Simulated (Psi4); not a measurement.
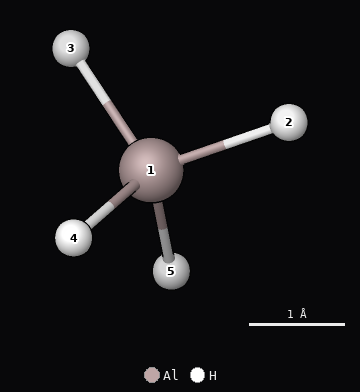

**Figure 1.** The structure (ball-and-stick view, seen at a tilt; atoms are numbered from 1 in the order of the input). Sticks mark near contacts. Bond lengths as drawn: Al–H 1.63 Å.

## Run report: AlH4 (charge −1), property calculation (part 1 of 3)

The run: property calculation of AlH4, charge −1, SMILES [AlH4-]. Method and program: N12-SX/DZP, RKS (Psi4 1.11).

The geometry comes from this level: GFN2-xTB.

Input file (calc.in):
```
memory 1.6 GB

molecule m {
  -1 1
  Al    -0.00003779     0.00011338    -0.00204090
  H      2.72783856    -0.95293219     1.05146251
  H     -2.23548931    -1.14233944     1.77469850
  H     -0.38520177    -0.97723407    -2.89262268
  H     -0.10709078     3.07241122     0.06850257
  units au
}

set {
  basis DZP
  scf_type pk
  dft_radial_points 20
  dft_spherical_points 50
  print_mos true
}

E, wfn = energy('n12-sx', return_wfn=True)
oeprop(wfn, 'ESP_AT_NUCLEI', 'DIPOLE', 'MAYER_INDICES', 'MULLIKEN_CHARGES', 'NO_OCCUPATIONS', title='N12-SX')
```

Run on 1 thread of INTEL XEON PLATINUM @ 2.30GHz (Emerald Rapids), 24 GiB of memory available, shared host.

Run as:
```bash
psi4 -i calc.in -o calc.out -n 1
```

What the program printed:
```
Psi4 1.11 release

   => Loading Basis Set <=

    Name: DZP
    Role: ORBITAL
    Keyword: BASIS

         ---------------------------------------------------------
                                   SCF
                              RKS Reference
                        1 Threads,   1525 MiB Core
         ---------------------------------------------------------

  ==> Geometry <==

    Molecular point group: c1
    Full point group: C1

    Geometry (in Bohr), charge = -1, multiplicity = 1:

       Center              X                  Y                   Z               Mass
    ------------   -----------------  -----------------  -----------------  -----------------
         AL          -0.000006754832     0.000017808370    -0.000331615904    26.981538530000
         H            2.727869595168    -0.953027761630     1.053171794096     1.007825032230
         H           -2.235458274832    -1.142435011630     1.776407784096     1.007825032230
         H           -0.385170734832    -0.977329641630    -2.890913395904     1.007825032230
         H           -0.107059744832     3.072315648370     0.070211854096     1.007825032230

  Running in c1 symmetry.

  Rotational constants: A =      2.37020  B =      2.36768  C =      2.36687 [cm^-1]
  Rotational constants: A =  71056.81698  B =  70981.25436  C =  70956.97822 [MHz]
  Nuclear repulsion =   18.102884363481468

  Charge       = -1
  Multiplicity = 1
  Electrons    = 18
  Nalpha       = 9
  Nbeta        = 9

  ==> Algorithm <==

  SCF Algorithm Type is PK.
  DIIS enabled.
  MOM disabled.
  Fractional occupation disabled.
  Guess Type is SAD.
  Energy threshold   = 1.00e-06
  Density threshold  = 1.00e-06
  Integral threshold = 1.00e-12

  ==> Primary Basis <==

  Basis Set: DZP
    Blend: DZP
    Number of shells: 23
    Number of basis functions: 44
    Number of Cartesian functions: 44
    Spherical Harmonics?: false
    Max angular momentum: 2

  ==> DFT Potential <==

   => LibXC <=

    Version 7.1.2

   => Composite Functional: N12-SX <=

   N12-SX Hybrid nonseparable GGA Exchange-Correlation Functional

    Deriv               =              1
    GGA                 =           TRUE
    Meta                =          FALSE

    Exchange Hybrid     =           TRUE
    MP2 Hybrid          =          FALSE

   => Exchange Functionals <=

    1.0000   XC_HYB_GGA_X_N12_SX [omega = 0.1100]

   => Exact (HF) Exchange <=

    -0.2500            HF,LR [omega = 0.1100]
    0.2500               HF

   => Correlation Functionals <=

    1.0000   XC_GGA_C_N12_SX

   => LibXC Density Thresholds  <==

    XC_GGA_C_N12_SX:  1.00E-14
    XC_HYB_GGA_X_N12_SX:  1.00E-14

   => Molecular Quadrature <=

    Radial Scheme          =       TREUTLER
    Pruning Scheme         =           NONE
    Nuclear Scheme         =       TREUTLER

    Blocking Scheme        =         OCTREE
    BS radius alpha        =              1
    Pruning alpha          =              1
    Radial Points          =             20
    Spherical Points       =             50
    Total Points           =           4925
    Total Blocks           =             63
    Max Points             =            244
    Max Functions          =             44
    Weights Tolerance      =       1.00E-15

  ==> Integral Setup <==

  Using in-core PK algorithm.
   Calculation information:
      Number of atoms:                   5
      Number of AO shells:              23
      Number of primitives:             41
      Number of atomic orbitals:        44
      Number of basis functions:        44

      Integral cutoff                 1.00e-12
      Number of threads:                 1

  Performing in-core PK
  Using 1471635 doubles for integral storage.
  We computed 38226 shell quartets total.
  Whereas there are 38226 unique shell quartets.

  Computing range-separated integrals for PK
  We computed 38226 wK shell quartets total.
  Whereas there are 38226 wK unique shell quartets.

  ==> DiskJK: Disk-Based J/K Matrices <==

    J tasked:                  Yes
    K tasked:                  Yes
    wK tasked:                 Yes
    Omega:               1.100E-01
    Memory [MiB]:             1138
    Schwarz Cutoff:          1E-12

  Cached 100.0% of DFT collocation blocks in 0.006 [GiB].

  Minimum eigenvalue in the overlap matrix is 5.1937925698E-03.
  Reciprocal condition number of the overlap matrix is 1.0546329384E-03.
    Using symmetric orthogonalization.

  ==> Pre-Iterations <==

  SCF Guess: Superposition of Atomic Densities via on-the-fly atomic UHF (no occupation information).

   -------------------------
    Irrep   Nso     Nmo
   -------------------------
     A         44      44
   -------------------------
    Total      44      44
   -------------------------

  ==> Iterations <==

                        Total Energy        Delta E     RMS |[F,P]|

   @RKS iter SAD:  -244.25167874917886   -2.44252e+02   0.00000e+00
   @RKS iter   1:  -244.76382990835532   -5.12151e-01   7.79818e-03 DIIS/ADIIS
   @RKS iter   2:  -244.80799489449387   -4.41650e-02   5.46135e-03 DIIS/ADIIS
   @RKS iter   3:  -244.82442709007785   -1.64322e-02   4.93954e-04 DIIS/ADIIS
   @RKS iter   4:  -244.82453870167413   -1.11612e-04   4.06398e-05 DIIS
   @RKS iter   5:  -244.82454133642952   -2.63476e-06   7.70180e-06 DIIS
   @RKS iter   6:  -244.82454141959767   -8.31681e-08   1.66045e-07 DIIS
  Energy and wave function converged.

  ==> Post-Iterations <==

   Electrons on quadrature grid:
      Ntotal   =   17.9941714974 ; deviation = -5.829e-03

    Orbital Energies [Eh]
    ---------------------

    Doubly Occupied:

       1A    -56.023275     2A     -3.789579     3A     -2.380803
       4A     -2.380750     5A     -2.380626     6A     -0.182527
       7A     -0.053024     8A     -0.052772     9A     -0.052510

    Virtual:

      10A      0.272573    11A      0.272991    12A      0.273348
      13A      0.384560    14A      0.420417    15A      0.597950
      16A      0.598462    17A      0.598643    18A      0.693990
      19A      0.694141    20A      0.852749    21A      0.853441
      22A      0.853846    23A      1.285895    24A      1.327912
      25A      1.329299    26A      1.330350    27A      2.045491
      28A      2.047447    29A      2.048612    30A      2.078117
      31A      2.207702    32A      2.208738    33A      2.211554
      34A      2.275583    35A      2.278581    36A      2.478977
      37A      2.719877    38A      2.720340    39A      2.720635
      40A      5.170673    41A      5.171245    42A      5.171713
      43A      7.737100    44A    125.258305

    Final Occupation by Irrep:
              A
    DOCC [     9 ]
    NA   [     9 ]
    NB   [     9 ]

  @RKS Final Energy:  -244.82454141959767

   => Energetics <=

    Nuclear Repulsion Energy =             18.1028843634814685
    One-Electron Energy =                -379.9184033074873810
    Two-Electron Energy =                 132.6602376479843031
    DFT Exchange-Correlation Energy =     -15.6692601235760343
    Empirical Dispersion Energy =           0.0000000000000000
    VV10 Nonlocal Energy =                  0.0000000000000000
    Total Energy =                       -244.8245414195976650

Computation Completed

Properties will be evaluated at   0.000000,   0.000000,   0.000000 [a0]

Properties computed using the SCF density matrix

 Multipole Moments:

 ------------------------------------------------------------------------------------
     Multipole            Electronic (a.u.)      Nuclear  (a.u.)        Total (a.u.)
 ------------------------------------------------------------------------------------

 L = 1.  Multiply by 2.5417464519 to convert [e a0] to [Debye]
 Dipole X            :         -0.0005793            0.0000930           -0.0004863
 Dipole Y            :          0.0074009           -0.0002453            0.0071556
 Dipole Z            :         -0.0098612            0.0045670           -0.0052942
 Magnitude           :                                                    0.0089145

 ------------------------------------------------------------------------------------

  ==> Molecular Orbitals <==

                            1            2            3            4            5

 1    AL1 s         0.4012668    0.1100346   -0.0000027   -0.0000056   -0.0000022
 2    AL1 s         0.6670425    0.2998389   -0.0000089   -0.0000151   -0.0000073
 3    AL1 s         0.0148175   -0.4766122    0.0000204    0.0000239    0.0000183
 4    AL1 s        -0.0076197   -0.6133014    0.0000269    0.0000470    0.0000129
 5    AL1 s         0.0086647   -0.0961427   -0.0000761   -0.0000522   -0.0000385
 6    AL1 s        -0.0001274    0.0171619   -0.0000159    0.0000040   -0.0000075
 7    AL1 px       -0.0000002    0.0000120    0.4993917    0.3724998    0.0047132
 8    AL1 py       -0.0000001    0.0000008    0.0289360   -0.0466504    0.6206763
 9    AL1 pz       -0.0000003    0.0000194   -0.3713924    0.4972474    0.0546973
 10   AL1 px        0.0000001    0.0000270    0.3572299    0.2664472    0.0033747
 11   AL1 py        0.0000000    0.0000127    0.0206966   -0.0333621    0.4438680
 12   AL1 pz        0.0000002    0.0000127   -0.2656616    0.3556713    0.0391177
 13   AL1 px       -0.0000000    0.0000088    0.0528035    0.0393626    0.0004925
 14   AL1 py        0.0000000    0.0000028    0.0030666   -0.0049413    0.0655929
 15   AL1 pz       -0.0000001   -0.0000002   -0.0392846    0.0525626    0.0057779
 16   AL1 px        0.0000000    0.0000023   -0.0066314   -0.0049447   -0.0000598
 17   AL1 py        0.0000000    0.0000075   -0.0003815    0.0006232   -0.0082383
 18   AL1 pz        0.0000001   -0.0000018    0.0049238   -0.0065921   -0.0007185
 19   AL1 dxx      -0.0028626    0.0154391   -0.0003679    0.0024163   -0.0013560
 20   AL1 dxy       0.0000000   -0.0000035   -0.0026489   -0.0017033   -0.0004565
 21   AL1 dxz      -0.0000001    0.0000237    0.0043343    0.0009633    0.0000417
 22   AL1 dyy      -0.0028626    0.0154738   -0.0000701   -0.0002484    0.0031721
 23   AL1 dyz      -0.0000000    0.0000127    0.0020367   -0.0024269   -0.0000284
 24   AL1 dzz      -0.0028627    0.0154405    0.0005226   -0.0021149   -0.0017444
 25   H2 s          0.0000498    0.0004738   -0.0005515   -0.0009248    0.0002992
 26   H2 s         -0.0000558   -0.0007712   -0.0010476   -0.0017717    0.0005767
 27   H2 px        -0.0000175    0.0001944    0.0006187    0.0013629   -0.0005306
 28   H2 py         0.0000061   -0.0000664   -0.0003616   -0.0005374   -0.0002382
 29   H2 pz        -0.0000068    0.0000758    0.0006259    0.0002779   -0.0002369
 30   H3 s          0.0000498    0.0004779    0.0010635   -0.0000618    0.0003540
 31   H3 s         -0.0000559   -0.0007609    0.0020434   -0.0001221    0.0006913
 32   H3 px         0.0000143   -0.0001542    0.0011802   -0.0003405    0.0005102
 33   H3 py         0.0000073   -0.0000721    0.0007820   -0.0000132   -0.0001589
 34   H3 pz        -0.0000114    0.0001226   -0.0009569   -0.0002658   -0.0004442
 35   H4 s          0.0000498    0.0004737   -0.0005018    0.0008928    0.0004455
 36   H4 s         -0.0000557   -0.0007695   -0.0009595    0.0017257    0.0008612
 37   H4 px         0.0000025   -0.0000279   -0.0004609   -0.0000343    0.0001068
 38   H4 py         0.0000063   -0.0000673   -0.0003331    0.0005962   -0.0001449
 39   H4 pz         0.0000185   -0.0002046   -0.0006745    0.0013243    0.0007915
 40   H5 s          0.0000498    0.0004701   -0.0000114    0.0000916   -0.0011096
 41   H5 s         -0.0000559   -0.0007821   -0.0000112    0.0001637   -0.0021310
 42   H5 px         0.0000007   -0.0000086   -0.0003487   -0.0002521   -0.0000774
 43   H5 py        -0.0000196    0.0002274   -0.0000039   -0.0001416    0.0017563
 44   H5 pz        -0.0000005    0.0000038    0.0002564   -0.0003452    0.0000209

            Ene   -56.0232752   -3.7895791   -2.3808032   -2.3807498   -2.3806258
            Sym             A            A            A            A            A
            Occ             2            2            2            2            2

                            6            7            8            9           10
```

The Psi4 run behind this (5 atoms in its input) took 1.3 s on one thread of Intel Xeon Platinum 8581C (Emerald Rapids). The machine was shared with other jobs, which can slow a run.
